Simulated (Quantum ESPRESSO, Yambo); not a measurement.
# Te2W (2H monolayer): G0W0 with Yambo, start to end, part 3 of 3

How does a plane-wave GW calculation on Te2W (2H monolayer) run from the first input to the gap?

Quantum ESPRESSO 7.5 and Yambo 5.3.0; PBE and many-body steps on it, plane waves. Known limits of the many-body steps: not at the basis limit; no spin-orbit coupling.

So far. Step 3 (Bands along the symmetry lines): The gap is 1.053 eV, as in the run before at this level. Step 4 (Empty states on the mesh, 6×6×1 mesh, 118 bands): On this mesh the gap is 1.053 eV.

### Step 6. Screening and self-energy, 6×6×1 mesh, 118 bands, screening to 108.8 eV

Now the one-shot GW correction: screening in the RPA, then the self-energy of the levels asked for.

This step: G0W0 on PBE, plane waves, norm-conserving pseudopotentials.

gw1.in reads:

```
HF_and_locXC
gw0
dyson
ppa
em1d
rim_cut
rim_w
RandQpts= 3000000
RandGvec= 100 RL
CUTGeo= "slab z"
RandGvecW= 9 RL
EXXRLvcs= 88 Ry
VXCRLvcs= 352 Ry
Chimod= "HARTREE"
% BndsRnXp
 1 | 118 |
%
NGsBlkXp= 8 Ry
% LongDrXp
 1 | 1 | 0 |
%
% GbndRnge
 1 | 118 |
%
DysSolver= "n"
ExtendOut
PPAPntXp= 27.21138 eV
% QPkrange
 7 | 7 | 30 | 33 |
 1 | 1 | 30 | 33 |
%
```

Launch:

```
> OMP_NUM_THREADS=2 mpirun -n 4 yambo -F gw1.in -J gw1 -C gw1 > gw1.log
```

Output:

```text
 Yambo, version 5.3.0

 [02] CORE Variables Setup
 =========================

  [... cell, symmetries and grids as in the set-up ...]

  [02.05] Energies & Occupations
  ==============================

  [X] === General ===
  [X] Electronic Temperature                        :  0.000000  0.000000 [eV K]
  [X] Bosonic    Temperature                        :  0.000000  0.000000 [eV K]
  [X] Finite Temperature mode                       : no
  [X] El. density                                   :  0.33173E+24 [cm-3]
  [X] Fermi Level                                   :  2.905406 [eV]

  [X] === Gaps and Widths ===
  [X] Conduction Band Min                           :  1.052790 [eV]
  [X] Valence Band Max                              :  0.000000 [eV]
  [X] Filled Bands                                  :  31
  [X] Empty Bands                                   :   32  118
  [X] Direct Gap                                    :  1.052790 [eV]
  [X] Direct Gap localized at k                     :   7
  [X] Indirect Gap                                  :  1.052790 [eV]
  [X] Indirect Gap between kpts                     :   7   7
  [X] Last valence band width                       :  0.858518 [eV]
  [X] 1st conduction band width                     :  1.955907 [eV]

 [03] Transferred momenta grid and indexing
 ==========================================

 IBZ Q-points                                      :   7
 BZ  Q-points                                      :   36

 K/Q-points units:
 rlu = crystal or reduced units; cc = cartesian coordinates; iku = interal k-units

 Q [1]          [rlu]:  0.000000  0.000000  0.000000
 Q [2]          [rlu]:  0.59066E-17  0.16667       0.0000
 Q [3]          [rlu]:  0.11813E-16  0.33333       0.0000
 Q [4]          [rlu]: -0.17720E-16 -0.50000       0.0000
 Q [5]          [rlu]:  0.166667  0.166667  0.000000
 Q [6]          [rlu]:  0.166667  0.333333  0.000000
 Q [7]          [rlu]:  0.333333  0.333333  0.000000

 [04] Coloumb potential Random Integration (RIM)
 ===============================================

 Performing RIM of v_slab

  [04.01] RIM initialization
  ==========================

  * Diagonal components only detected *

  8 x (sBL volume)        :  0.043705 [a.u.]
  sBZ random points       :  3000000
  Points outside the sBZ  :  24000829
  RL volume               :  0.196672 [a.u.]
  Integrated volume       :  0.196665 [a.u.]

  [04.02] RIM integrals
  =====================

  Gamma point sphere radius             :  0.042169 [a.u.]
  Points outside the sphere             :  2398884
  [Int_sBZ(q=0) 1/q^2]*(Vol_sBZ)^(-1/3) =:  7.596496
                                 should be <:  7.795600

  Summary of Coulomb integrals for non-metallic bands |Q|[au] RIM/Bare

  Q [1] 0.100000E-4 0.974459 * Q [2] 0.179593 1.054438
  Q [5] 0.311063 1.038380 * Q [3] 0.359185 1.031514
  Q [6] 0.475157 1.019609 * Q [4] 0.538778 1.015503
  Q [7] 0.622127 1.011610
  Non-periodic chartesian directions : none
  Optical renormalization            :  32.12534 [au]
  Polarizability dimension           : length

 [05] Coloumb potential CutOffslab
 =================================

 Cut directionsZ
 Slab Cutoff:Z
 Symmetry test passed : yes

 [06] Dipoles
 ============

  [06.01] Setup: observables and procedures
  =========================================

  [WARNING] [x,Vnl] slows the Dipoles computation. To neglect it rename the ns.kb_pp file

 [07] Dynamic Dielectric Matrix (PPA)
 ====================================

 [WR./gw1//ndb.pp]---------------------------------------------------------------
  Brillouin Zone Q/K grids (IBZ/BZ)                :    7   36    7   36
  RL vectors                                       :  21041 [WF]
  Coulomb cutoff potential                         : slab z
  Electronic Temperature                           :  0.000000 [K]
  Bosonic    Temperature                           :  0.000000 [K]
  PPA    diel. fun.  energies                      : Perdew, Burke & Ernzerhof(X)+Perdew, Burke & Ernzerhof(C)
  wavefunctions                                    : Perdew, Burke & Ernzerhof(X)+Perdew, Burke & Ernzerhof(C)
  Global Gauge                                     : length
  X matrix size                                    :   443
  X band range                                     :    1  118
  X e/h energy range                               : -1.000000 -1.000000 [eV]
  X Time ordering                                  : R
  X Hxc Kernel                                     : HARTREE
  X Drude frequency                                :  0.000000  0.000000
  X poles                                          :  100.0000 [o/o]
  RL vectors in the sum                            :  21041
  [r,Vnl] included                                 : yes
  Field direction                                  :  0.707107E-5  0.707107E-5   0.00000
  BZ energy Double Grid                            : no
  BZ energy DbGd points                            : 0
  BZ Q point size factor                           : -1.000000
  X Optical Averaged directions                    : none

 [08] Local Exchange-Correlation + Non-Local Fock
 ================================================

 [VXC] Plane waves :  140513
 [EXS] Plane waves :  17501

 QP @ state[ 1 ] K range:  1  1
 QP @ state[ 1 ] b range:   30   33
 QP @ state[ 2 ] K range:   7   7
 QP @ state[ 2 ] b range:   30   33

 [xc] Functional : Perdew, Burke & Ernzerhof(X)+Perdew, Burke & Ernzerhof(C)
 [xc] LIBXC used to calculate xc functional
  PP Number of Atomic Species                      :  2
  NLCC RL compoments                               :  140513
  PP Number of Atomic Species                      :  2
  NLCC RL compoments                               :  140513

 [xc] E_xc :  -48.53661 [Ha]
      E_xc :  -97.07323 [Ry]

  Local XC kind (lXC) : Perdew, Burke & Ernzerhof(X)+Perdew, Burke & Ernzerhof(C)
  Non-Local XC kind (nlXC) : Hartree-Fock

  Corrections @ K [1] :  [eV]
 <30|nlXC|30> = -16.56302  0.35512E-17 <30|lXC|30> = -15.69488 -0.75527E-15
 <31|nlXC|31> = -14.81867  0.49395E-17 <31|lXC|31> = -14.15311  0.000000
 <32|nlXC|32> = -10.57864  0.34898E-17 <32|lXC|32> = -14.71703  0.18882E-15
 <33|nlXC|33> = -10.57862 -0.19070E-18 <33|lXC|33> = -14.71704 -0.18882E-15

  Corrections @ K [7] :  [eV]
 <30|nlXC|30> = -16.28234 -0.34245E-17 <30|lXC|30> = -14.08970  0.18882E-15
 <31|nlXC|31> = -14.70628 -0.66930E-18 <31|lXC|31> = -14.67860 -0.94408E-16
 <32|nlXC|32> = -11.44462  0.24854E-17 <32|lXC|32> = -15.56567  0.18882E-15
 <33|nlXC|33> = -9.682335 -0.15511E-17 <33|lXC|33> = -13.95756  0.000000

  [08.01] Hartree-Fock occupations report
  =======================================

  [Hartree-Fock] === General ===
  [Hartree-Fock] Electronic Temperature             :  0.000000  0.000000 [eV K]
  [Hartree-Fock] Bosonic    Temperature             :  0.000000  0.000000 [eV K]
  [Hartree-Fock] Finite Temperature mode            : no
  [Hartree-Fock] El. density                        :  0.33173E+24 [cm-3]
  [Hartree-Fock] Fermi Level                        :  2.905406 [eV]

  [Hartree-Fock] === Gaps and Widths ===
  [Hartree-Fock] Conduction Band Min                :  1.342325 [eV]
  [Hartree-Fock] Valence Band Max                   : -0.027683 [eV]
  [Hartree-Fock] Filled Bands                       :  31
  [Hartree-Fock] Empty Bands                        :   32  118
  [Hartree-Fock] Direct Gap                         :  1.971564 [eV]
  [Hartree-Fock] Direct Gap localized at k          :   5
  [Hartree-Fock] Indirect Gap                       :  1.370008 [eV]
  [Hartree-Fock] Indirect Gap between kpts          :   7   5
  [Hartree-Fock] Last valence band width            :  1.147388 [eV]
  [Hartree-Fock] 1st conduction band width          :  5.804766 [eV]

 [09] Dyson equation: Newton solver
 ==================================

  [09.01] RIM-W interpolation
  ===========================

  [WARNING] RIM-W works only for 2D semiconductors with slab cutoff
  Found compatible q grid: 2D
  q_min[ 1 ]:  0.16667      0.29137E-11   0.0000     [rlu]
   0.166667  0.083333  0.000000 [iku]
  q_min[ 2 ]:  0.59066E-17  0.16667       0.0000     [rlu]
   0.59066E-17  0.16667       0.0000     [iku]
  G-vectors :   9
  G-vectors loaded:   63
  Number of interpolated frequencies:  2

  Evaluating coefficients q = 0
  Evaluating coefficients q = 0

  [09.02] RIM-W integrals
  =======================

  8 x (sBL volume)        :  0.043705 [a.u.]
  sBZ random points       :  3000000
  Points outside the sBZ  :  24000829
  RL volume               :  0.196672 [a.u.]
  Integrated volume       :  0.196665 [a.u.]

  [09.03] RIM integrals
  =====================

  Comparison between head Wc = W - v averages: < Wc > [au] RIM-W/RIM

   < -Wc [Q = 1] > 0.427114E-1 0.847435E-4 * < -Wc [Q = 2] > 0.005417 0.005234
   < -Wc [Q = 3] > 0.967608E-3 0.949328E-3 * < -Wc [Q = 4] > 0.330500E-3 0.327154E-3
   < -Wc [Q = 5] > 0.001403 0.001370 * < -Wc [Q = 6] > 0.465010E-3 0.459892E-3
   < -Wc [Q = 7] > 0.223781E-3 0.222295E-3

  Comparison between head Wc = W - v averages: < Wc > [au] RIM-W/RIM

   < -Wc [G = 1,G`=0] > 0.427114E-1 0.847435E-4 * < -Wc [G = 2,G`=0] >-0.002461 0.000000
   < -Wc [G = 3,G`=0] >-0.002461 0.000000 * < -Wc [G = 4,G`=0] >-0.347402E-4  0.00000
   < -Wc [G = 5,G`=0] >-0.347402E-4  0.00000 * < -Wc [G = 6,G`=0] > 0.174971E-3  0.00000
   < -Wc [G = 7,G`=0] > 0.174971E-3  0.00000 * < -Wc [G = 8,G`=0] >-0.176176E-4  0.00000
   < -Wc [G = 9,G`=0] >-0.176176E-4  0.00000

 [10] G0W0 (W PPA)
 =================

 [  GW  ] Bands range     :    1  118
 [GW/PPA] G damping       :  0.100000 [eV]

 QP @ state[ 1 ] K range:  1  1
 QP @ state[ 1 ] b range:   30   33
 QP @ state[ 2 ] K range:   7   7
 QP @ state[ 2 ] b range:   30   33

  Sc/G bands                                       :    1  118
  Sc/G damping                                     :  0.100000 ev
  Sc bands terminator                              : no
  Sx RL components                                 :  17501

  QP @ state[ 1 ] K range                          :  1  1
  QP @ state[ 1 ] b range                          :   30   33
  QP @ state[ 2 ] K range                          :   7   7
  QP @ state[ 2 ] b range                          :   30   33
  GF energies kind                                 : Perdew, Burke & Ernzerhof(X)+Perdew, Burke & Ernzerhof(C)
  GF WF`s kind                                     : Perdew, Burke & Ernzerhof(X)+Perdew, Burke & Ernzerhof(C)
  Xs energies kind                                 : Perdew, Burke & Ernzerhof(X)+Perdew, Burke & Ernzerhof(C)
  Xs WF`s kind                                     : Perdew, Burke & Ernzerhof(X)+Perdew, Burke & Ernzerhof(C)

 [14] Game Over & Game summary
```

Numbers from this step:

- G0W0 gap on the points computed: 1.762 eV
- starting gap on the mesh: 1.053 eV
- k of the valence top: 0.3333, 0.3333, 0
- k of the conduction bottom: 0.3333, 0.3333, 0
- least direct G0W0 gap on the computed points: 1.762 eV
- Z at the valence top: 0.7327
- Z at the conduction bottom: 0.7273

The gap on the mesh goes from 1.05 eV to 1.76 eV, a correction of +0.71 eV.

Limits: finite bands, cutoff and mesh; no spin-orbit coupling. v1 is the top filled band, c1 the lowest empty one. The levels before and after the correction (eV, zero at the valence-band top of each column):

```
           conduction bottom  valence top
Kohn-Sham               1.05         0.00
     G0W0               1.76         0.00
```

```
                        level  energy (eV)
Kohn-Sham  (0.333 0.333 0) v2       -1.895
Kohn-Sham  (0.333 0.333 0) v1        0.000
Kohn-Sham  (0.333 0.333 0) c1        1.053
Kohn-Sham  (0.333 0.333 0) c2        2.066
     G0W0  (0.333 0.333 0) v2       -2.303
     G0W0  (0.333 0.333 0) v1        0.000
     G0W0  (0.333 0.333 0) c1        1.762
     G0W0  (0.333 0.333 0) c2        2.680
```

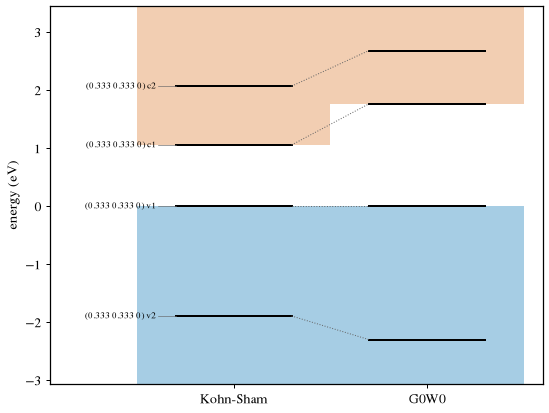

Levels before and after the correction. Shaded: valence and conduction bands.

### Step 7. Where the time went

Times are wall times on the hardware named with each run, good to a factor of about two.

```
                          step     time  memory (GiB)
                  ground state     55 s           1.6
bands along the symmetry lines     16 s           1.3
      empty states on the mesh     34 s           1.2
```

### Step 8. Outcome

```
PBE gap              : 1.05 eV, direct
G0W0 gap on the mesh : 1.76 eV
GW settings          : 6×6×1 mesh, 118 bands, screening to 108.8 eV, Godby-Needs plasmon pole
known limits         : not at the basis limit; no spin-orbit coupling
```

G0W0 moves the gap on the mesh from 1.05 eV to 1.76 eV (+0.71 eV), with Z of 0.73 and 0.73 at the edges. Only 2 of the mesh's irreducible points were corrected, so a valley elsewhere could overtake. The dearest step here is «screening and self-energy». Bands and cutoff are finite, so the gap is not at the basis limit. The miss can reach some tenths of an eV and take either sign; the mesh is an error of its own. In the G0W0 run levels were corrected at 2 k points alone, so a gap called «on the mesh» is the least over those, and an edge elsewhere would be missed. The many-body steps are scalar-relativistic: spin-orbit coupling is not in them.

[Paths, hosts, dates, memory and timing lines, banners, echoed tables and standing remarks are left out of the program output.]

[Logs are printed without paths, hosts, clocks, repeated set-up lines and the standing remarks that a program may print on its own settings, such as how far it seeks lower states.]

[Runs of the session that timed out or met a known fault of the program may be left out.]

[Hosts, paths, dates, database ids (printed as entryN), source tags and the programs' standing remarks are cut or masked in the printed files.]
